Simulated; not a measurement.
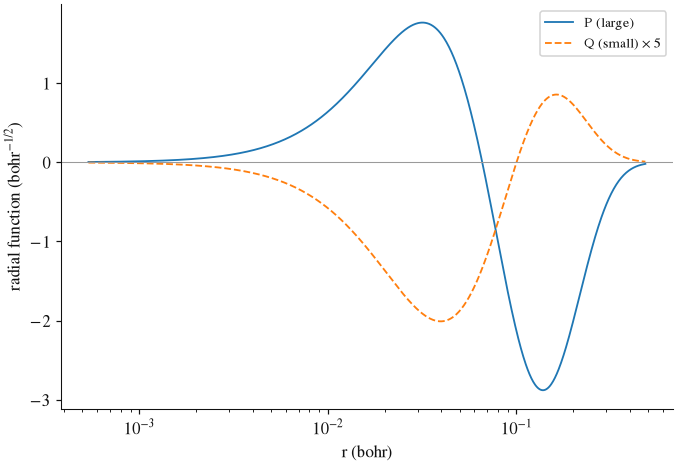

The Np⁶⁹⁺ ion; electrons: [Ar] 3d6 (3d3/2: 4, 3d5/2: 2). The calculation used the in-house radial solver at this level: Dirac Kohn-Sham, PBE, spin-unpolarised, spherical densities, finite nucleus.

The plot shows the large and small radial components of one occupied spinor.

Which spinor (n, l, j) is it?

Answer. It is 3p3/2. The spinor has κ = −2: the large component has l = 1 and 1 radial node (r = 0.0660 bohr), the small one has l = 2. The small component carries 1.0 % of the norm; ⟨r⟩ = 0.147 bohr and the eigenvalue is −8884 eV. The nodes of P give n − l − 1 and its extent picks the shell; Q has as many nodes as P for κ < 0 and one more for κ > 0.

The run behind this took 0.1 s (wall time) on one thread of Intel Xeon Platinum 8259CL. The host was shared with other jobs, which can slow a run.
